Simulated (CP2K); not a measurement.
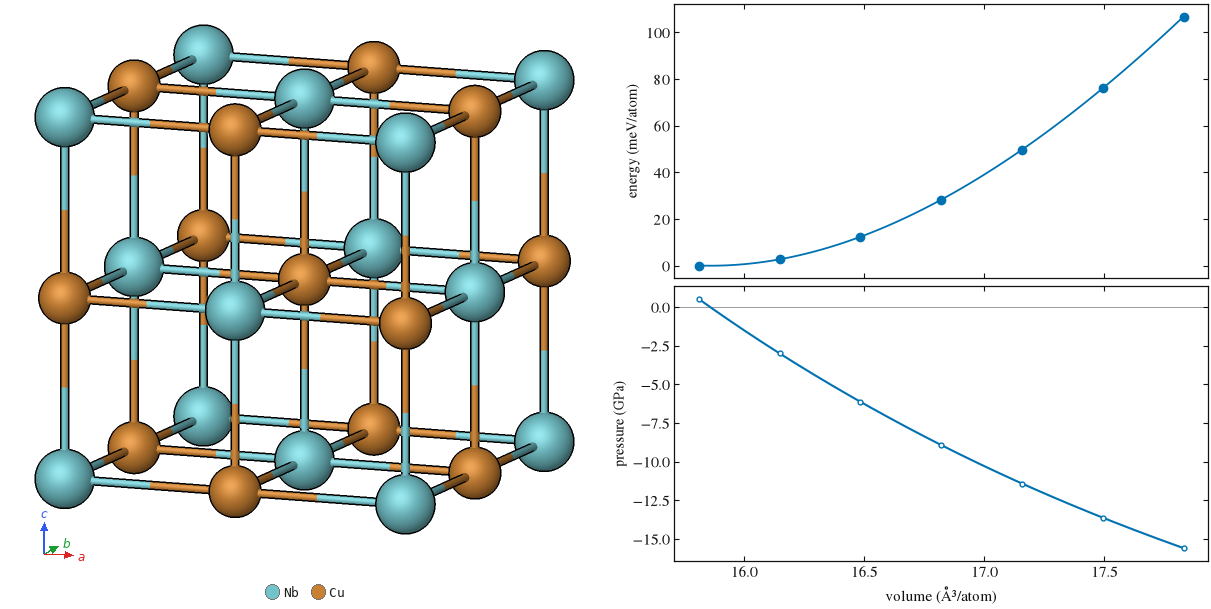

The figure shows the energy and pressure against volume for NbCu, space group Fm-3m (No. 225) (cell built by us, not taken from a database). The conventional cell is drawn beside the plot.

Cell as given: a = 3.624 Å, b = 3.624 Å, c = 3.624 Å, α = 60.00°, β = 60.00°, γ = 60.00°; 2 atoms.

Computed with CP2K 2026.2: DFT in Gaussian orbitals with a plane-wave density, no spin polarisation; energies at scaled volumes of the given cell, shape and fractions fixed, counted from the fit's minimum, third-order Birch-Murnaghan fit. Level: LDA.

- k mesh: 9×9×9
- occupations: Fermi–Dirac
- smearing width: 0.01 eV
- potentials: GTH PADE with UZH TZVP basis
- density cutoff: 6123 eV
- program settings: ngrids 4, basis sets Nb TZVP-MOLOPT-PBE-GTH-q13, basis sets Cu TZVP-MOLOPT-PBE-GTH-q11, cutoff ry 450 Ry, rel cutoff ry 60 Ry

**How stiff is the solid, and where is its volume at rest?**

A third-order Birch–Murnaghan fit gives V0 = 15.86 Å³/atom, B0 = 174 GPa and B′ = 4.6.

**Read off the course of the pressure.**

It falls from 0.52 GPa at volume 15.81 Å³/atom to −15.60 GPa at 17.83 Å³/atom, and changes sign near 15.86 Å³/atom.

Keep in mind: the fit and the printed pressures don't fully agree, or the minimum lies near the end of the range.

The LDA equation of state behind this (2 atoms in its input) needed 18 min (wall time) on one thread of Arm Neoverse V2. The host was shared with other jobs, which can slow a run.
